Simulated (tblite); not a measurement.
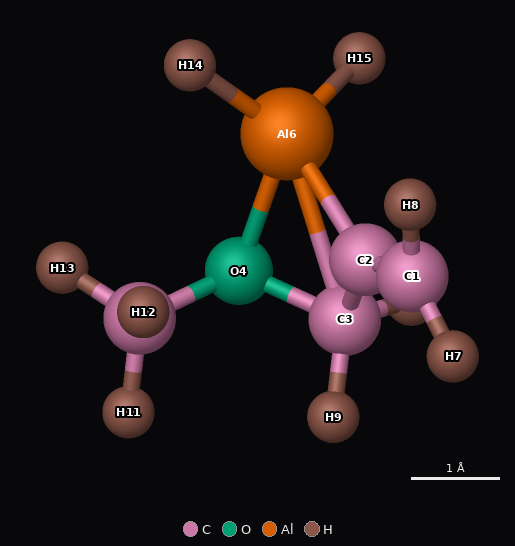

The input geometry (ball-and-stick view, seen at a tilt; atoms are numbered from 1 in the order of the input). Sticks mark near contacts.

## C₄H₉AlO: geometry relaxation (part 1 of 3)

C₄H₉AlO, computed with GFN2-xTB geometry optimisation, gas phase (tblite 0.8.0).

Input
```
{"job": {"kind": "relax", "xc": "GFN2-xTB", "basis": "xTB"}, "charge": 0, "multiplicity": 1}
C      2.146600    -0.624800     0.402300
C      1.061800    -0.028500    -0.087900
C      0.098100    -0.143400    -1.162200
O     -1.036800     0.310300    -0.513200
C     -1.728200    -0.600900     0.271000
Al    -0.014700     1.500600     0.384100
H      2.595600    -1.503100    -0.032300
H      2.620400    -0.206900     1.297600
H     -0.092900    -1.197300    -1.521500
H      0.326600     0.514800    -2.035900
H     -2.107600    -1.466600    -0.329200
H     -1.081500    -0.999600     1.069100
H     -2.598300    -0.068500     0.743000
H     -0.395600     1.674100     1.918400
H      0.202300     2.847900    -0.425300
```

The first line tells a small driver script what to run in tblite; the rest is the geometry in Å.

Hardware: 1 CPU thread, shared host.

Run as:
```bash
OMP_NUM_THREADS=1 python <driver script> task.json out
```

Output
```
step      E/eV     max force
  0    -495.56771    3.831
  1    -496.04144    2.219
  2    -496.19380    1.728
  3    -496.28261    0.657
  4    -496.33704    0.551
  5    -496.36846    0.468
  6    -496.39504    0.416
  7    -496.42000    0.369
  8    -496.44094    0.346
  9    -496.45928    0.370
 10    -496.48064    0.423
 11    -496.50470    0.448
 12    -496.52923    0.428
 13    -496.55228    0.443
 14    -496.57081    0.299
 15    -496.58190    0.229
 16    -496.58774    0.213
 17    -496.59159    0.144
 18    -496.59510    0.146
 19    -496.59844    0.142
 20    -496.60123    0.124
 21    -496.60338    0.121
 22    -496.60511    0.103
 23    -496.60668    0.093
 24    -496.60804    0.105
 25    -496.60900    0.073
 26    -496.60967    0.064
 27    -496.61027    0.067
 28    -496.61093    0.063
 29    -496.61151    0.065
 30    -496.61189    0.044
 31    -496.61212    0.034
 32    -496.61233    0.036
 33    -496.61257    0.040
 34    -496.61284    0.041
 35    -496.61314    0.043
 36    -496.61353    0.051
 37    -496.61402    0.063
 38    -496.61457    0.059
 39    -496.61507    0.051
 40    -496.61546    0.043
 41    -496.61575    0.044
 42    -496.61602    0.045
 43    -496.61634    0.046
 44    -496.61676    0.056
 45    -496.61735    0.067
 46    -496.61806    0.066
 47    -496.61871    0.057
 48    -496.61917    0.045
 49    -496.61947    0.042
 50    -496.61971    0.042
 51    -496.61996    0.051
 52    -496.62022    0.058
 53    -496.62046    0.042
 54    -496.62067    0.049
 55    -496.62089    0.049
 56    -496.62111    0.039
 57    -496.62131    0.033
 58    -496.62146    0.033
 59    -496.62159    0.039
 60    -496.62170    0.031
 61    -496.62179    0.027
 62    -496.62185    0.019
 63    -496.62189    0.017
 64    -496.62193    0.019
 65    -496.62198    0.030
 66    -496.62207    0.034
 67    -496.62219    0.044
 68    -496.62237    0.042
 69    -496.62258    0.041
 70    -496.62283    0.043
 71    -496.62309    0.043
 72    -496.62329    0.036
 73    -496.62340    0.024
 74    -496.62347    0.021
 75    -496.62355    0.032
 76    -496.62366    0.038
 77    -496.62379    0.039
 78    -496.62390    0.028
 79    -496.62399    0.028
 80    -496.62408    0.023
 81    -496.62418    0.025
 82    -496.62425    0.020
 83    -496.62430    0.014
 84    -496.62433    0.014
 85    -496.62436    0.019
 86    -496.62440    0.022
 87    -496.62447    0.021
 88    -496.62458    0.025
 89    -496.62473    0.032
 90    -496.62496    0.041
 91    -496.62534    0.061
 92    -496.62636    0.116
 93    -496.62349    0.412
 94    -496.62844    0.157
 95    -496.63071    0.188
 96    -496.63693    0.272
 97    -496.62598    0.857
 98    -496.64470    0.274
 99    -496.65064    0.277
100    -496.67600    0.647
101    -496.69729    0.602
102    -496.72278    0.770
103    -496.74885    0.640
104    -496.56972    2.194
105    -496.78285    0.438
106    -496.79595    0.539
107    -496.78737    1.007
108    -496.82713    0.457
109    -496.84955    0.491
110    -496.85761    0.683
111    -496.88251    0.271
112    -496.89546    0.250
113    -496.90917    0.334
114    -496.91850    0.205
115    -496.92335    0.241
116    -496.92660    0.169
117    -496.92856    0.162
118    -496.92739    0.322
119    -496.93109    0.137
120    -496.93187    0.111
121    -496.93271    0.090
122    -496.93380    0.076
123    -496.93416    0.057
124    -496.93457    0.035
125    -496.93484    0.036
126    -496.93503    0.038
127    -496.93534    0.035
128    -496.93558    0.044
129    -496.93576    0.030
130    -496.93590    0.033
131    -496.93607    0.042
132    -496.93627    0.044
133    -496.93645    0.034
134    -496.93661    0.030
135    -496.93673    0.028
136    -496.93683    0.021
137    -496.93689    0.019
138    -496.93693    0.015
139    -496.93696    0.013
140    -496.93699    0.015
141    -496.93703    0.019
142    -496.93707    0.024
143    -496.93713    0.021
144    -496.93718    0.015
145    -496.93721    0.013
146    -496.93724    0.014
147    -496.93727    0.016
148    -496.93729    0.014
149    -496.93731    0.010
150    -496.93733    0.010
151    -496.93736    0.014
152    -496.93740    0.019
153    -496.93747    0.021
154    -496.93755    0.019
155    -496.93761    0.014
156    -496.93764    0.012
157    -496.93766    0.009
```

Trajectory as extended XYZ (Å, eV, eV/Å), 31 of the 158 frames kept, from step=0 to step=157
```
15
Properties=species:S:1:pos:R:3:forces:R:3 step=0 energy=-495.56771
C     2.1466   -0.6248    0.4023   -0.1790  -0.2200  -0.4480
C     1.0618   -0.0285   -0.0879    2.9080   0.8890   1.8000
C     0.0981   -0.1434   -1.1622    0.6750  -3.0900  -2.1620
O    -1.0368    0.3103   -0.5132   -3.0180   1.1630  -0.9710
C    -1.7282   -0.6009    0.2710   -1.0390  -0.9480   0.5800
Al   -0.0147    1.5006    0.3841    0.6190   2.9080   2.1730
H     2.5956   -1.5031   -0.0323    0.2420  -0.3190  -0.0240
H     2.6204   -0.2069    1.2976   -0.2560  -0.3420  -0.5180
H    -0.0929   -1.1973   -1.5215    0.0670   0.6230  -0.2090
H     0.3266    0.5148   -2.0359   -0.1730  -0.3210   0.5100
H    -2.1076   -1.4666   -0.3292    0.1800   0.5850   0.2240
H    -1.0815   -0.9996    1.0691   -0.1520   0.0460  -0.0120
H    -2.5983   -0.0685    0.7430    0.7640  -0.4240  -0.4040
H    -0.3956    1.6741    1.9184   -0.3120  -0.1340  -0.3800
H     0.2023    2.8479   -0.4253   -0.3240  -0.4160  -0.1610
15
Properties=species:S:1:pos:R:3:forces:R:3 step=5 energy=-496.36846
C     2.1584   -0.6456    0.3801    0.3370  -0.1560   0.0720
C     1.1291    0.0634   -0.0543   -0.3220  -0.0040  -0.1050
C     0.1134   -0.2010   -1.1559    0.0150  -0.1900  -0.1810
O    -1.1247    0.3118   -0.6004    0.1490   0.0670   0.1730
C    -1.7496   -0.6112    0.2700   -0.1270  -0.0570  -0.0400
Al    0.0537    1.6411    0.4947    0.1800  -0.1050   0.0130
H     2.6094   -1.5449   -0.0416   -0.3390   0.1110   0.0020
H     2.6365   -0.2464    1.2691    0.2420  -0.2310  -0.2120
H    -0.0824   -1.2163   -1.5509    0.3120   0.2100   0.2780
H     0.3208    0.4689   -2.0004    0.0520  -0.1060   0.0180
H    -2.1152   -1.4559   -0.3223   -0.0600  -0.0490   0.0690
H    -1.0859   -0.9870    1.0622    0.0510   0.1640  -0.1720
H    -2.5871   -0.0938    0.7409    0.0200  -0.0280  -0.0590
H    -0.4476    1.6802    1.9355   -0.3170   0.1520   0.2470
H     0.1668    2.8447   -0.4487   -0.1900   0.2220  -0.1020
15
Properties=species:S:1:pos:R:3:forces:R:3 step=10 energy=-496.48064
C     2.1742   -0.6539    0.3583   -0.1110  -0.0790  -0.0340
C     1.1328    0.0696   -0.0373    0.1820   0.3270   0.1980
C     0.1310   -0.2052   -1.1398   -0.0510   0.1190   0.1940
O    -1.1152    0.3147   -0.5985    0.0960  -0.1360  -0.2260
C    -1.7639   -0.6130    0.2511    0.1700   0.1240  -0.0280
Al    0.0960    1.6776    0.5439   -0.3550   0.0470  -0.0590
H     2.5204   -1.5761   -0.0785   -0.0560  -0.2150  -0.2250
H     2.7384   -0.3172    1.2138    0.0990   0.0020  -0.0430
H     0.0054   -1.2337   -1.4874   -0.0280  -0.0770   0.1240
H     0.3426    0.4326   -2.0050    0.0340  -0.0220   0.0480
H    -2.1389   -1.4739   -0.3111    0.0710   0.0610  -0.0670
H    -1.0673   -0.9452    1.0222   -0.0070  -0.1480   0.1630
H    -2.5952   -0.0983    0.7250   -0.0500   0.0760  -0.0110
H    -0.5548    1.7363    1.9856    0.0600   0.0750  -0.2780
H     0.0901    2.8937   -0.4643   -0.0550  -0.1520   0.2440
15
Properties=species:S:1:pos:R:3:forces:R:3 step=16 energy=-496.58774
C     2.1750   -0.6853    0.3330    0.0370   0.0630  -0.0400
C     1.1774    0.1365    0.0168    0.0160  -0.0460  -0.0060
C     0.1790   -0.1934   -1.0804   -0.0110  -0.0220  -0.0280
O    -1.0898    0.3060   -0.6233   -0.0350   0.1250   0.1690
C    -1.7457   -0.5983    0.2404   -0.0310  -0.0380   0.0390
Al    0.0186    1.6920    0.5481    0.0120   0.0270   0.0120
H     2.3762   -1.6244   -0.1765   -0.0370   0.0920  -0.0160
H     2.8686   -0.4153    1.1144   -0.0070  -0.0930   0.0050
H     0.0972   -1.2476   -1.3534   -0.0250  -0.1270   0.0060
H     0.3874    0.3864   -1.9835    0.1180   0.0270  -0.0170
H    -2.1226   -1.4598   -0.3189    0.0620  -0.0160  -0.0680
H    -1.0661   -0.9432    1.0274   -0.0720   0.0100   0.0640
H    -2.5893   -0.0753    0.6902    0.0580   0.0430   0.0140
H    -0.6567    1.8202    1.9450   -0.0580  -0.1040  -0.0450
H    -0.0136    2.9095   -0.4013   -0.0260   0.0600  -0.0890
15
Properties=species:S:1:pos:R:3:forces:R:3 step=21 energy=-496.60338
C     2.1829   -0.6786    0.3178    0.0230  -0.0500   0.0300
C     1.1866    0.1498    0.0237    0.0100  -0.0250   0.0160
C     0.1849   -0.1964   -1.0675    0.0770   0.0310   0.0380
O    -1.0749    0.3200   -0.5954    0.0290  -0.0200  -0.0190
C    -1.7437   -0.5962    0.2463    0.0020   0.0260   0.0260
Al    0.0078    1.7034    0.5411    0.0430  -0.0070  -0.0470
H     2.3438   -1.6135   -0.2069    0.0330  -0.0240  -0.0630
H     2.8918   -0.4587    1.0983    0.0160   0.0390   0.0220
H     0.0994   -1.2612   -1.3229   -0.0330   0.1110   0.0340
H     0.4214    0.3737   -1.9722   -0.0680  -0.0360  -0.0040
H    -2.0989   -1.4528   -0.3380   -0.0080   0.0660   0.0450
H    -1.0886   -0.9463    1.0518   -0.0070  -0.0080  -0.0050
H    -2.5819   -0.0619    0.6903   -0.0630  -0.0450  -0.0320
H    -0.6945    1.8017    1.9240   -0.0490  -0.0670   0.0000
H    -0.0404    2.9250   -0.4123   -0.0050   0.0090  -0.0410
15
Properties=species:S:1:pos:R:3:forces:R:3 step=26 energy=-496.60967
C     2.1925   -0.6862    0.3180   -0.0050   0.0220  -0.0210
C     1.1985    0.1485    0.0317    0.0120   0.0320  -0.0100
C     0.1934   -0.1896   -1.0564   -0.0480   0.0080   0.0080
O    -1.0651    0.3293   -0.5808   -0.0020   0.0160   0.0210
C    -1.7428   -0.5885    0.2534   -0.0130   0.0090  -0.0200
Al    0.0123    1.7058    0.5307   -0.0140  -0.0030   0.0220
H     2.3485   -1.6105   -0.2286    0.0580  -0.0130   0.0250
H     2.8998   -0.4658    1.1004    0.0280  -0.0300  -0.0130
H     0.0895   -1.2498   -1.3075    0.0180  -0.0320   0.0180
H     0.4192    0.3668   -1.9717   -0.0210   0.0240   0.0180
H    -2.0928   -1.4391   -0.3380   -0.0120  -0.0250  -0.0160
H    -1.0998   -0.9480    1.0639   -0.0010   0.0370  -0.0010
H    -2.5944   -0.0654    0.6840   -0.0150   0.0190  -0.0010
H    -0.7163    1.7701    1.9090   -0.0030  -0.0160  -0.0430
H    -0.0469    2.9304   -0.4301    0.0170  -0.0480   0.0140
15
Properties=species:S:1:pos:R:3:forces:R:3 step=31 energy=-496.61212
C     2.1998   -0.6854    0.3132    0.0320   0.0010  -0.0080
C     1.2062    0.1522    0.0315    0.0070  -0.0270   0.0080
C     0.1910   -0.1855   -1.0495    0.0150  -0.0110  -0.0070
O    -1.0645    0.3362   -0.5712   -0.0110  -0.0120  -0.0160
C    -1.7487   -0.5840    0.2536   -0.0110  -0.0010   0.0070
Al    0.0136    1.7027    0.5300    0.0050  -0.0210   0.0040
H     2.3657   -1.6105   -0.2309   -0.0150   0.0160  -0.0030
H     2.9108   -0.4746    1.0958    0.0070   0.0270  -0.0140
H     0.0903   -1.2481   -1.2938   -0.0030  -0.0030   0.0000
H     0.4093    0.3700   -1.9665    0.0030   0.0080  -0.0030
H    -2.0929   -1.4367   -0.3401    0.0070   0.0080  -0.0020
H    -1.1069   -0.9378    1.0671   -0.0270   0.0000   0.0170
H    -2.6047   -0.0629    0.6788   -0.0050   0.0120  -0.0060
H    -0.7295    1.7527    1.8945   -0.0200   0.0090   0.0260
H    -0.0440    2.9196   -0.4344    0.0180  -0.0040  -0.0020
15
Properties=species:S:1:pos:R:3:forces:R:3 step=37 energy=-496.61402
C     2.2178   -0.6812    0.3032   -0.0360   0.0030   0.0100
C     1.2122    0.1467    0.0363   -0.0600   0.0140  -0.0120
C     0.1924   -0.1894   -1.0438    0.0180  -0.0070   0.0160
O    -1.0643    0.3354   -0.5699    0.0320  -0.0210   0.0330
C    -1.7581   -0.5781    0.2539   -0.0110  -0.0090   0.0080
Al    0.0121    1.6896    0.5383   -0.0030   0.0470  -0.0100
H     2.3752   -1.6063   -0.2412    0.0390  -0.0020  -0.0230
H     2.9330   -0.4644    1.0799    0.0150   0.0030  -0.0160
H     0.0922   -1.2531   -1.2858   -0.0090   0.0250  -0.0180
H     0.4074    0.3715   -1.9595    0.0260  -0.0420   0.0130
H    -2.0926   -1.4333   -0.3413   -0.0150  -0.0020   0.0200
H    -1.1323   -0.9281    1.0823   -0.0010   0.0070  -0.0170
H    -2.6178   -0.0518    0.6658   -0.0170   0.0000  -0.0290
H    -0.7534    1.7461    1.8946    0.0100   0.0010  -0.0050
H    -0.0281    2.9044   -0.4348    0.0110  -0.0170   0.0290
15
Properties=species:S:1:pos:R:3:forces:R:3 step=42 energy=-496.61602
C     2.2290   -0.6763    0.2950    0.0180   0.0090  -0.0120
C     1.2098    0.1397    0.0436    0.0240  -0.0120   0.0250
C     0.1935   -0.1967   -1.0351   -0.0250   0.0000   0.0020
O    -1.0606    0.3326   -0.5615   -0.0290   0.0120  -0.0310
C    -1.7710   -0.5739    0.2556   -0.0020   0.0050  -0.0120
Al    0.0110    1.6836    0.5480    0.0040  -0.0260   0.0090
H     2.3983   -1.5953   -0.2575    0.0150   0.0180  -0.0170
H     2.9557   -0.4484    1.0576   -0.0040  -0.0110   0.0160
H     0.0896   -1.2566   -1.2863   -0.0110  -0.0290   0.0240
H     0.4151    0.3614   -1.9502    0.0090   0.0010   0.0020
H    -2.0987   -1.4331   -0.3365   -0.0060  -0.0160  -0.0040
H    -1.1608   -0.9177    1.0971   -0.0020  -0.0010   0.0060
H    -2.6374   -0.0399    0.6423   -0.0110  -0.0050   0.0000
H    -0.7730    1.7401    1.8951    0.0220   0.0110  -0.0110
H    -0.0048    2.8883   -0.4291   -0.0020   0.0450   0.0040
15
Properties=species:S:1:pos:R:3:forces:R:3 step=47 energy=-496.61871
C     2.2564   -0.6655    0.2763   -0.0020  -0.0070   0.0050
C     1.2069    0.1232    0.0658   -0.0390  -0.0130  -0.0290
C     0.1900   -0.2111   -1.0178    0.0210  -0.0290   0.0050
O    -1.0686    0.3276   -0.5665    0.0350  -0.0020   0.0190
C    -1.7952   -0.5678    0.2519    0.0070   0.0040  -0.0210
Al    0.0127    1.6723    0.5586   -0.0090   0.0450  -0.0300
H     2.4411   -1.5670   -0.2984    0.0050   0.0020  -0.0350
H     2.9899   -0.4399    1.0325   -0.0040   0.0150   0.0260
H     0.0795   -1.2725   -1.2629    0.0080  -0.0040   0.0170
H     0.4344    0.3402   -1.9325   -0.0450  -0.0230   0.0170
H    -2.1099   -1.4402   -0.3301    0.0160   0.0220  -0.0060
H    -1.2025   -0.8986    1.1132   -0.0300   0.0380  -0.0300
H    -2.6731   -0.0279    0.6064    0.0330  -0.0240   0.0080
H    -0.7883    1.7423    1.8900    0.0010  -0.0010   0.0280
H     0.0222    2.8929   -0.4084    0.0030  -0.0230   0.0260
15
Properties=species:S:1:pos:R:3:forces:R:3 step=52 energy=-496.62022
C     2.2691   -0.6602    0.2677   -0.0170   0.0150  -0.0070
C     1.2030    0.1112    0.0745    0.0100   0.0200   0.0000
C     0.1898   -0.2245   -1.0090   -0.0190   0.0130  -0.0030
O    -1.0663    0.3263   -0.5649   -0.0120   0.0050  -0.0090
C    -1.8063   -0.5627    0.2463    0.0060   0.0060   0.0110
Al    0.0121    1.6693    0.5620    0.0040  -0.0380   0.0440
H     2.4670   -1.5475   -0.3251    0.0070   0.0020  -0.0010
H     3.0011   -0.4301    1.0244   -0.0050  -0.0020   0.0090
H     0.0744   -1.2861   -1.2487    0.0020  -0.0100   0.0120
H     0.4333    0.3238   -1.9243   -0.0010  -0.0280  -0.0270
H    -2.1112   -1.4396   -0.3324    0.0100   0.0110  -0.0160
H    -1.2282   -0.8818    1.1192    0.0190  -0.0170   0.0160
H    -2.6878   -0.0238    0.5894   -0.0120   0.0150  -0.0160
H    -0.7938    1.7420    1.8938    0.0090   0.0000  -0.0030
H     0.0394    2.8918   -0.3947    0.0000   0.0080  -0.0100
15
Properties=species:S:1:pos:R:3:forces:R:3 step=58 energy=-496.62146
C     2.2762   -0.6517    0.2597    0.0020   0.0030  -0.0040
C     1.1993    0.1072    0.0764    0.0320  -0.0010   0.0060
C     0.1856   -0.2329   -1.0055    0.0140   0.0000  -0.0080
O    -1.0668    0.3281   -0.5657    0.0100   0.0110   0.0000
C    -1.8127   -0.5566    0.2441   -0.0020   0.0030  -0.0160
Al    0.0144    1.6624    0.5747   -0.0030   0.0080  -0.0080
H     2.4893   -1.5275   -0.3459   -0.0070   0.0070   0.0150
H     3.0025   -0.4234    1.0232   -0.0090   0.0040  -0.0140
H     0.0700   -1.2985   -1.2275   -0.0200  -0.0040   0.0140
H     0.4289    0.2956   -1.9319    0.0090   0.0010  -0.0150
H    -2.1070   -1.4336   -0.3395   -0.0130  -0.0210   0.0120
H    -1.2421   -0.8734    1.1243   -0.0140   0.0050  -0.0120
H    -2.7006   -0.0172    0.5707    0.0060   0.0000   0.0070
H    -0.7933    1.7415    1.9026   -0.0010  -0.0090   0.0140
H     0.0518    2.8881   -0.3815   -0.0030  -0.0080   0.0090
15
Properties=species:S:1:pos:R:3:forces:R:3 step=63 energy=-496.62189
C     2.2846   -0.6462    0.2526    0.0070  -0.0020   0.0060
C     1.2021    0.1063    0.0788   -0.0110   0.0030  -0.0120
C     0.1871   -0.2375   -1.0018   -0.0040  -0.0050   0.0040
O    -1.0646    0.3297   -0.5658   -0.0020  -0.0060   0.0000
C    -1.8190   -0.5523    0.2395   -0.0030  -0.0020   0.0030
Al    0.0140    1.6582    0.5818    0.0000   0.0020  -0.0050
H     2.5003   -1.5171   -0.3579   -0.0040  -0.0060   0.0030
H     3.0116   -0.4182    1.0146    0.0090   0.0100   0.0000
H     0.0641   -1.3051   -1.2107    0.0030   0.0020   0.0010
H     0.4323    0.2796   -1.9347    0.0000  -0.0060   0.0080
H    -2.1096   -1.4346   -0.3387   -0.0050   0.0090  -0.0080
H    -1.2582   -0.8656    1.1268    0.0050   0.0040   0.0000
H    -2.7090   -0.0114    0.5576    0.0010   0.0060  -0.0040
H    -0.7992    1.7383    1.9082    0.0080  -0.0140   0.0010
H     0.0591    2.8840   -0.3721   -0.0060   0.0060   0.0050
15
Properties=species:S:1:pos:R:3:forces:R:3 step=68 energy=-496.62237
C     2.2878   -0.6418    0.2525   -0.0180   0.0160  -0.0160
C     1.2056    0.1106    0.0719    0.0120  -0.0180   0.0360
C     0.1869   -0.2427   -1.0009    0.0020  -0.0030  -0.0070
O    -1.0633    0.3298   -0.5682    0.0030   0.0170  -0.0090
C    -1.8221   -0.5498    0.2355    0.0060   0.0230  -0.0030
Al    0.0148    1.6572    0.5829    0.0090   0.0010  -0.0050
H     2.5006   -1.5170   -0.3537    0.0080   0.0020   0.0260
H     3.0164   -0.4059    1.0115   -0.0050  -0.0030  -0.0230
H     0.0588   -1.3113   -1.1973    0.0200  -0.0250  -0.0060
H     0.4327    0.2627   -1.9393   -0.0070   0.0040  -0.0130
H    -2.1161   -1.4299   -0.3449    0.0050   0.0110   0.0150
H    -1.2602   -0.8607    1.1230   -0.0210  -0.0230  -0.0020
H    -2.7097   -0.0037    0.5514   -0.0060  -0.0030   0.0060
H    -0.7895    1.7209    1.9163    0.0050  -0.0070  -0.0060
H     0.0531    2.8896   -0.3626   -0.0130   0.0070   0.0080
```

Run time: the GFN2-xTB geometry optimisation behind this (15 atoms in its input) took 1.9 s of wall time on one thread of Intel Xeon at 2.7 GHz, with a peak memory of 0.18 GiB. The machine was shared, so the time is rough.
